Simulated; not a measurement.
# Cs2AgSbBrCl6: a short molecular-dynamics run

A trajectory of Cs2AgSbBrCl6, a defect cell with 11 atoms that was not relaxed first: 40 steps of 2 fs at constant energy, with velocities drawn for 1200 K.

Program: an electronic-structure code. Level of theory: DFT PBE, plane waves, PAW, scalar-relativistic, no spin polarisation. These are calculated values, not measurements.

## (1) The structure to begin with

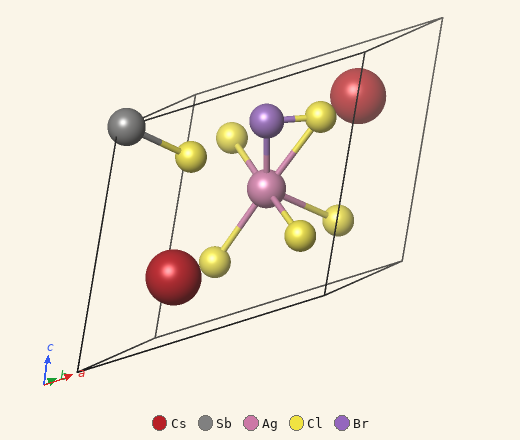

Start, viewed slightly off an axis; caesium red, antimony grey, silver pink, chlorine yellow, bromine purple. Each atom of the cell is drawn once.

As a file:

```xyz
11
Lattice="0.0506 5.6267 5.8200 5.6740 0.1414 5.7292 5.7961 5.6580 0.0193" Properties=species:S:1:pos:R:3 pbc="T T T"
Cs    2.9926    2.7604    2.9183
Cs    8.7566    8.6131    8.6791
Sb    5.7250    5.5563    0.1248
Ag    5.7301    5.6890    5.7541
Cl    2.9248    5.7390    5.7906
Cl    5.7561    2.8336    5.8469
Cl    8.6537    5.6925    5.7053
Cl    5.7653    8.5094    5.8227
Cl    5.6731    5.5933    2.7122
Cl    5.7545    5.7444    8.6616
Br    5.9314    7.5895    4.4009
```

## (2) The run

File input.yaml:

```yaml
crystal:
  lattice:
    - [0.050616, 5.626708, 5.819985]
    - [5.674004, 0.14138, 5.72922]
    - [5.796104, 5.658044, 0.01928]
  atoms:
    - { symbol: Cs, position: [0.233615, 0.271214, 0.248775] }
    - { symbol: Cs, position: [0.743901, 0.75663, 0.763594] }
    - { symbol: Sb, position: [0.006114, 0.012297, 0.975636] }
    - { symbol: Ag, position: [0.49793, 0.496844, 0.497882] }
    - { symbol: Cl, position: [0.753553, 0.24436, 0.258824] }
    - { symbol: Cl, position: [0.245809, 0.770046, 0.237122] }
    - { symbol: Cl, position: [0.235634, 0.753919, 0.752927] }
    - { symbol: Cl, position: [0.75526, 0.246584, 0.746708] }
    - { symbol: Cl, position: [0.234791, 0.232357, 0.749265] }
    - { symbol: Cl, position: [0.74885, 0.750269, 0.251817] }
    - { symbol: Br, position: [0.536237, 0.22072, 0.80259] }
kpoints:
  mp_grid: { grid: [2, 3, 2] }
magnetization:
  spin_polarized: false
scf:
  occupations: { method: fermi_dirac, width: 0.1 }
hamiltonian:
  pseudopotentials: { kind: paw }
  xc: pbe
basis:
  ecutwfc: 420
md:
  timestep: 2.0
  n_steps: 40
  ensemble: nve
  temperature: 1200.0
  initial_velocities: maxwell_boltzmann
  seed: 272090
```

Command:

```console
dft run input.yaml --threads 2 --pin off --max-ram 2560MiB --backend cpu --events-out ev --progress --plain --runs-dir out
```

The program printed, shortened:

```text
Warning: md: disabling space-group detection — thermal motion breaks the input geometry's symmetry, so no spatial operation reduces the k-mesh or symmetrises the density; time reversal is kept, so that k and −k are solved as one point where they differ and the mesh holds both, and exact [...]
Warning: RAYON_NUM_THREADS=2 ignored (pool sized by the plan → 2); use --threads N
[...]
Pseudopotentials: kind: paw
Pseudopotential: Cs, paw, valence charge 9, recommended cutoff 420 eV (normal), Cs.paw
Pseudopotential: Sb, paw, valence charge 15, recommended cutoff 420 eV (normal), Sb.paw
Pseudopotential: Ag, paw, valence charge 19, recommended cutoff 420 eV (normal), Ag.paw
Pseudopotential: Cl, paw, valence charge 7, recommended cutoff 420 eV (normal), Cl.paw
Pseudopotential: Br, paw, valence charge 7, recommended cutoff 420 eV (normal), Br.paw
Functional definition: PBE
[...]
Crystal: 11 atoms, lattice volume = 366.665 Å³
Basis set: ecut = 420 eV, 7185 PW (Γ), exchange–correlation on 120×108×120 points (8 copies of the dense FFT grid, shifted against one another)
Bands: 62, of which v1, the nominal top of the filled ones, is band 51 counted from 1 (50 counted from 0)
Symmetry: 1 space group operations
k-points: 8 of 12 (time reversal used)
[...]
SCF iter   1: F=—  HF=-34680.664523 eV  |F-HF|=—  |Δ(HF+E_count)|=         —  Δρ=3.68e-3  dr2=1.18e-1  ethr=1.77e-3  ⟨swp⟩=11.1  Hψ=2783  notcnv=0  defer=2
[...]
md step     0: t =     0.00 fs  T =  1200.0 K  F+E_penalty+E_count = -34680.63440647 eV  E_kin = 1.551120 eV  conserved = -34679.08328648 eV  (12 SCF iters)
[...]
md step     1: t =     2.00 fs  T =  1853.9 K  F+E_penalty+E_count = -34681.50787138 eV  E_kin = 2.396355 eV  conserved = -34679.11151623 eV  (10 SCF iters)
```

## (3) The log goes on

The log, continued, shortened:

```text
[...]
SCF iter   1: F=—  HF=-34682.812966 eV  |F-HF|=—  |Δ(HF+E_count)|=         —  Δρ=2.79e-3  dr2=4.72e-2  ethr=4.73e-5  ⟨swp⟩=2.1  Hψ=2776  notcnv=0
[...]
md step     2: t =     4.00 fs  T =  2836.1 K  F+E_penalty+E_count = -34682.80136206 eV  E_kin = 3.665995 eV  conserved = -34679.13536707 eV  (10 SCF iters)
[...]
md step    11: t =    22.00 fs  T =  5906.0 K  F+E_penalty+E_count = -34686.75524124 eV  E_kin = 7.634145 eV  conserved = -34679.12109616 eV  (5 SCF iters)
[...]
md step    20: t =    40.00 fs  T =  4248.9 K  F+E_penalty+E_count = -34684.61001589 eV  E_kin = 5.492079 eV  conserved = -34679.11793647 eV  (13 SCF iters)
[...]
md step    29: t =    58.00 fs  T =  3533.7 K  F+E_penalty+E_count = -34683.68932196 eV  E_kin = 4.567666 eV  conserved = -34679.12165637 eV  (6 SCF iters)
[...]
md step    40: t =    80.00 fs  T =  3022.2 K  F+E_penalty+E_count = -34683.02625255 eV  E_kin = 3.906432 eV  conserved = -34679.11982013 eV  (11 SCF iters)
SCF converged after 11 iterations
Free energy (F): -34683.026253 eV
[...]
E sigma→0 (E₀):  -34682.955361 eV
Entropy (-TS):   -0.141784 eV (-12.889 meV/atom)
Fermi energy:    4.892819 eV
[...]
--- Forces (eV/Å), atoms counted from 1 ---
  atom   1  Cs    -0.84039187     0.36605635    -0.14166730
  atom   2  Cs     0.52316623     0.48736392    -0.21813670
  atom   3  Sb    -0.53980424    -0.32856151     1.46894850
  atom   4  Ag     0.06021800     0.61271617     0.29673631
  atom   5  Cl     0.84942358     0.07656493    -0.17709738
  atom   6  Cl    -0.19406133    -0.53303048     2.37681930
  atom   7  Cl    -0.41276537    -0.00163836     0.14994430
  atom   8  Cl     0.01004998     1.44509528    -3.23122978
[...]
--- MD trajectory: 40 steps, t = 0.0 → 80.0 fs ---
  final state: T = 3022.2 K   F+E_penalty+E_count = -34683.02625255 eV   E_kin = 3.906432 eV
  conserved energy: peak-to-peak 6.224e-2 eV (5.658e-3 eV/atom) over 80.0 fs
```

Run time: 1.7 min. Hardware: 2 threads of an x86-64 CPU, shared host; peak memory 0.86 GiB.

## (4) The trajectory

The trajectory, every 2 steps (energies from step 0); msd is the mean square displacement from the start, the centre of mass held:

```csv
time (fs),T (K),potential energy change (meV/atom),total energy change (meV/atom),msd Cl (Å²),msd Br (Å²),msd Ag (Å²),msd Sb (Å²)
0.0,1200,0.0,0.00,0.000,0.000,0.000,0.000
4.0,2836,-197.0,-4.73,0.002,0.002,0.001,0.000
8.0,4697,-416.6,-5.66,0.013,0.014,0.003,0.001
12.0,5786,-544.1,-5.16,0.037,0.041,0.007,0.001
16.0,6126,-583.1,-4.30,0.078,0.083,0.014,0.002
20.0,6028,-570.9,-3.66,0.135,0.138,0.023,0.002
24.0,5773,-540.6,-3.31,0.206,0.202,0.036,0.003
28.0,5517,-510.7,-3.38,0.291,0.272,0.051,0.004
32.0,5237,-478.2,-3.73,0.387,0.343,0.068,0.005
36.0,4808,-427.7,-3.72,0.491,0.413,0.088,0.008
40.0,4249,-361.4,-3.15,0.599,0.482,0.110,0.012
44.0,3766,-304.6,-3.07,0.706,0.550,0.134,0.018
48.0,3450,-267.4,-3.01,0.809,0.616,0.159,0.027
52.0,3350,-255.7,-2.98,0.902,0.682,0.185,0.039
56.0,3456,-268.5,-3.35,0.985,0.746,0.212,0.054
60.0,3599,-285.4,-3.55,1.062,0.809,0.238,0.072
64.0,3655,-292.0,-3.53,1.136,0.870,0.265,0.092
68.0,3607,-286.4,-3.48,1.208,0.930,0.292,0.114
72.0,3471,-270.3,-3.44,1.278,0.990,0.319,0.137
76.0,3266,-246.2,-3.39,1.345,1.048,0.347,0.161
80.0,3022,-217.4,-3.32,1.405,1.107,0.376,0.185
```

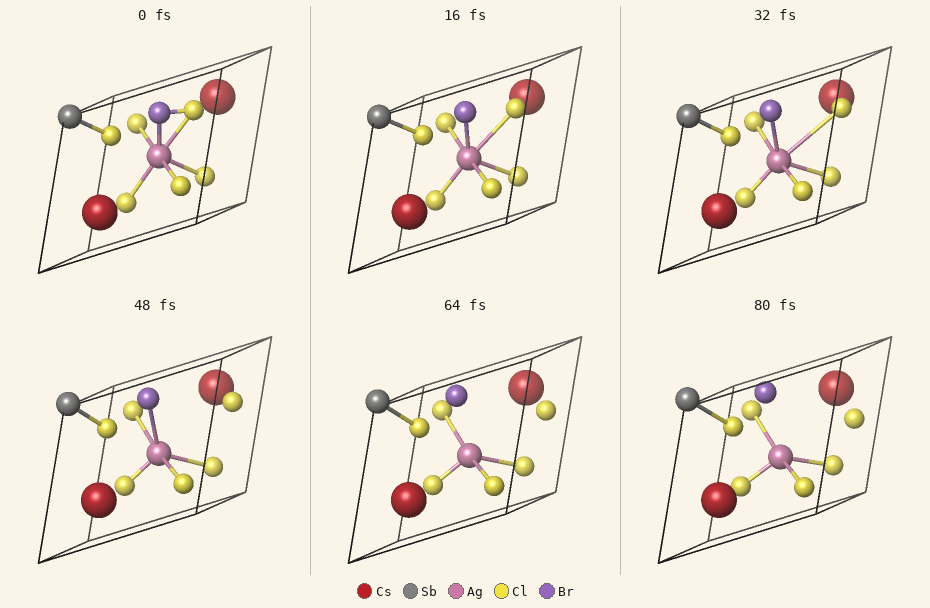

The system at six times, viewed slightly off an axis. Each atom of the cell is drawn once. Atoms are followed across the cell's faces. Sticks are the contacts of the first frame, kept unless stretched by 40 %.

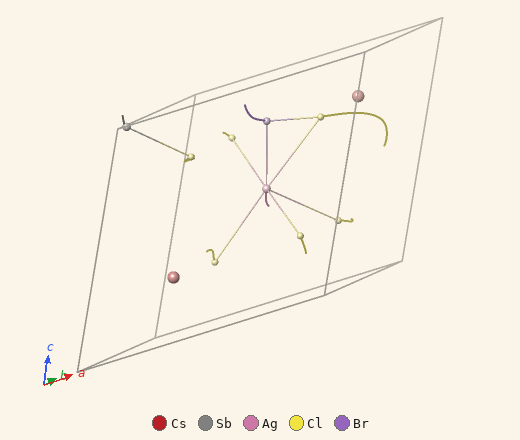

The track of every atom over the whole run, drawn from its starting place (pale balls).

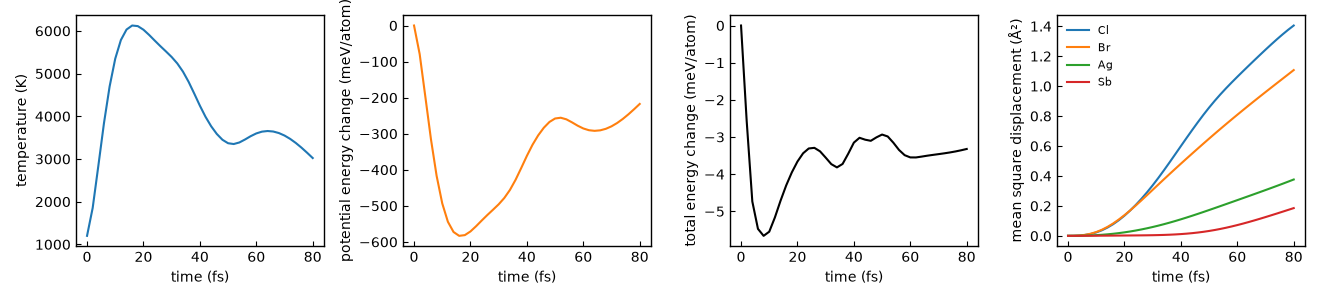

Time series of the run, each on its own scale.

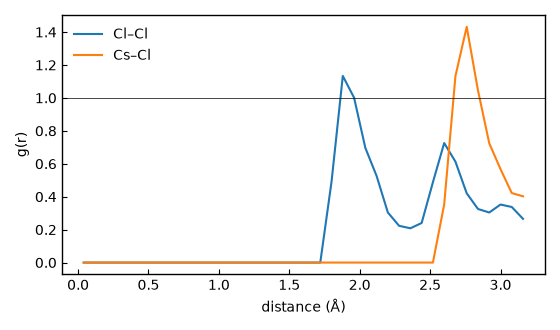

Pair distribution functions over the second half of the run, in bins of 0.08 Å, lightly smoothed, out to 3.2 Å.

First peaks of g(r), and the mean number of second-named atoms round a first-named one up to the next minimum:

```csv
pair,peak (Å),height,minimum (Å),neighbours
Cl–Cl,1.88,1.1,2.36,0.3
Cs–Cl,2.76,1.4,-,-
```

## (5) Positions and forces

Positions (Å) and forces (eV/Å):

```xyz
11
Lattice="0.051 5.627 5.820 5.674 0.141 5.729 5.796 5.658 0.019" Properties=species:S:1:pos:R:3:forces:R:3 pbc="T T T" time_fs=10.0 T=5350 dE=-5.4252
Cs    3.012    2.769    2.909    0.452    0.135   -0.207
Cs    8.782    8.594    8.681   -0.769    0.217   -0.339
Sb    5.731    5.535    0.109    0.079    1.312   -0.139
Ag    5.723    5.631    5.790   -0.157   -1.394    1.014
Cl    2.860    5.711    5.817   -0.349   -0.164    0.102
Cl    5.743    2.898    5.762   -0.089    0.152    0.117
Cl    8.673    5.692    5.660    0.456   -0.040    0.108
Cl    5.756    8.695    6.078   -0.169    3.204    4.987
Cl    5.697    5.636    2.788   -0.032   -1.482   -2.072
Cl    5.740    5.790    8.745   -0.018   -0.170   -0.103
Br    5.883    7.581    4.249    0.595   -1.770   -3.468
11
Lattice="0.051 5.627 5.820 5.674 0.141 5.729 5.796 5.658 0.019" Properties=species:S:1:pos:R:3:forces:R:3 pbc="T T T" time_fs=20.0 T=6028 dE=-6.2804
Cs    3.034    2.778    2.899    0.334    0.118   -0.067
Cs    8.802    8.576    8.681   -1.135    0.368   -0.420
Sb    5.738    5.527    0.091    0.135    3.295   -1.014
Ag    5.715    5.560    5.834   -0.058   -0.439    0.417
Cl    2.786    5.678    5.847   -0.208   -0.143    0.080
Cl    5.727    2.968    5.681   -0.060    0.251    0.136
Cl    8.703    5.690    5.618    0.260   -0.027    0.131
Cl    5.738    8.978    6.499    0.128   -2.433    0.768
Cl    5.719    5.637    2.812   -0.214   -3.018   -2.599
Cl    5.724    5.831    8.826    0.015   -0.247   -0.019
Br    5.844    7.545    4.043    0.803    2.274    2.588
11
Lattice="0.051 5.627 5.820 5.674 0.141 5.729 5.796 5.658 0.019" Properties=species:S:1:pos:R:3:forces:R:3 pbc="T T T" time_fs=30.0 T=5388 dE=-5.4529
Cs    3.059    2.788    2.888    0.073    0.047    0.112
Cs    8.814    8.560    8.678   -1.508    0.520   -0.462
Sb    5.747    5.543    0.065    0.115    3.398   -1.765
Ag    5.706    5.485    5.883    0.000    0.216    0.148
Cl    2.708    5.642    5.878    0.022   -0.102    0.046
Cl    5.710    3.043    5.603   -0.042   -0.136    0.109
Cl    8.740    5.688    5.580    0.040   -0.025    0.140
Cl    5.723    9.202    6.947    0.199   -4.279   -0.121
Cl    5.737    5.559    2.769   -0.160   -2.415   -1.163
Cl    5.709    5.865    8.906    0.063   -0.231   -0.365
Br    5.814    7.534    3.862    1.197    3.007    3.322
11
Lattice="0.051 5.627 5.820 5.674 0.141 5.729 5.796 5.658 0.019" Properties=species:S:1:pos:R:3:forces:R:3 pbc="T T T" time_fs=40.0 T=4249 dE=-3.9756
Cs    3.085    2.799    2.878   -0.430   -0.147    0.330
Cs    8.814    8.549    8.672   -1.787    0.612   -0.462
Sb    5.756    5.585    0.025   -0.037    1.510   -2.061
Ag    5.698    5.411    5.934    0.044    1.006    0.209
Cl    2.629    5.603    5.911    0.332   -0.029    0.041
Cl    5.691    3.113    5.528   -0.030   -0.931   -0.049
Cl    8.778    5.685    5.545   -0.180   -0.042    0.185
Cl    5.713    9.311    7.387    0.395   -5.559   -2.170
Cl    5.750    5.427    2.700    0.051    2.264    2.501
Cl    5.696    5.893    8.975    0.112    0.028   -0.705
Br    5.799    7.556    3.720    1.531    1.288    2.180
11
Lattice="0.051 5.627 5.820 5.674 0.141 5.729 5.796 5.658 0.019" Properties=species:S:1:pos:R:3:forces:R:3 pbc="T T T" time_fs=50.0 T=3369 dE=-2.8359
Cs    3.106    2.808    2.871   -1.335   -0.405    0.564
Cs    8.802    8.542    8.662   -1.740    0.600   -0.388
Sb    5.764    5.640   -0.030   -0.288    0.730   -1.447
Ag    5.689    5.347    5.986    0.084    1.649    0.339
Cl    2.561    5.563    5.944    0.774    0.032    0.017
Cl    5.671    3.158    5.452   -0.028   -1.490   -0.161
Cl    8.811    5.680    5.516   -0.456   -0.037    0.205
Cl    5.716    9.270    7.773    0.999   -6.621   -2.832
Cl    5.764    5.349    2.690    0.147    4.872    3.019
Cl    5.686    5.922    9.027    0.183    0.062   -0.863
Br    5.802    7.596    3.606    1.660    0.608    1.547
11
Lattice="0.051 5.627 5.820 5.674 0.141 5.729 5.796 5.658 0.019" Properties=species:S:1:pos:R:3:forces:R:3 pbc="T T T" time_fs=60.0 T=3599 dE=-3.1395
Cs    3.119    2.815    2.867   -2.103   -0.424    0.513
Cs    8.778    8.539    8.649   -1.479    0.531   -0.311
Sb    5.771    5.700   -0.097   -0.538   -0.071    0.401
Ag    5.682    5.297    6.041    0.105    1.733    0.513
Cl    2.513    5.523    5.979    1.113    0.046   -0.042
Cl    5.651    3.164    5.372   -0.029   -1.605    0.149
Cl    8.832    5.675    5.492   -0.636   -0.020    0.173
Cl    5.746    9.064    8.088    1.840   -2.749   -2.129
Cl    5.781    5.387    2.755   -0.044    1.930    1.065
Cl    5.681    5.952    9.053    0.234   -0.044   -1.602
Br    5.825    7.643    3.510    1.538    0.673    1.269
11
Lattice="0.051 5.627 5.820 5.674 0.141 5.729 5.796 5.658 0.019" Properties=species:S:1:pos:R:3:forces:R:3 pbc="T T T" time_fs=70.0 T=3549 dE=-3.0745
Cs    3.116    2.819    2.867   -1.911   -0.031    0.175
Cs    8.743    8.540    8.634   -0.794    0.456   -0.242
Sb    5.773    5.761   -0.160   -0.601   -0.304    1.434
Ag    5.675    5.262    6.101    0.095    1.176    0.464
Cl    2.495    5.485    6.012    1.118    0.042   -0.109
Cl    5.630    3.128    5.298   -0.066   -1.145    1.221
Cl    8.836    5.669    5.472   -0.602   -0.022    0.155
Cl    5.824    8.778    8.341    1.502   -0.007   -2.380
Cl    5.798    5.481    2.852   -0.121   -0.967   -0.133
Cl    5.682    5.980    9.037    0.242   -0.508   -1.865
Br    5.866    7.698    3.429    1.137    1.311    1.281
11
Lattice="0.051 5.627 5.820 5.674 0.141 5.729 5.796 5.658 0.019" Properties=species:S:1:pos:R:3:forces:R:3 pbc="T T T" time_fs=80.0 T=3022 dE=-2.3918
Cs    3.100    2.822    2.868   -0.840    0.366   -0.142
Cs    8.702    8.544    8.618    0.523    0.487   -0.218
Sb    5.771    5.819   -0.213   -0.540   -0.329    1.469
Ag    5.669    5.237    6.165    0.060    0.613    0.297
Cl    2.506    5.449    6.042    0.849    0.077   -0.177
Cl    5.607    3.061    5.257   -0.194   -0.533    2.377
Cl    8.824    5.663    5.457   -0.413   -0.002    0.150
Cl    5.940    8.489    8.529    0.010    1.445   -3.231
Cl    5.811    5.551    2.947   -0.145   -2.371   -0.545
Cl    5.690    5.993    8.972    0.137   -1.824   -1.210
Br    5.921    7.770    3.364    0.552    2.070    1.231
```

## (6) Summary of results

| quantity | value |
| --- | --- |
| length | 40 steps of 2 fs |
| temperature, first and last step | 1200 and 3022 K |
| temperature, second half | mean 3529 K, from 3022 to 4249 K |
| potential energy, second half | -277 meV/atom from the start |
| largest change of the total energy | 5.66 meV/atom |
| mean square displacement, second half | Cl 1.0, Br 0.803, Ag 0.240, Sb 0.082 Å² |

What this shows: The temperature starts at 1200 K and averages 3529 K in the second half, where it still falls, from 4249 to 3022 K; the start was no minimum (force components up to 20.5 eV/Å), and the potential energy that it sheds (277 meV/atom) turns into motion. The total energy strays from its start by at most 5.66 meV/atom, 1.1 % of the mean kinetic energy, which is good for a step of 2 fs. By the end 1 of 11 atoms (1 Cl) stand more than 70 % of a neighbour distance (2.75 Å) from where they began, which a hop or a large turn of a group can both give. A run of 80 fs with 11 atoms shows the motion but fixes no equilibrium value. The k-mesh is coarse for this cell.
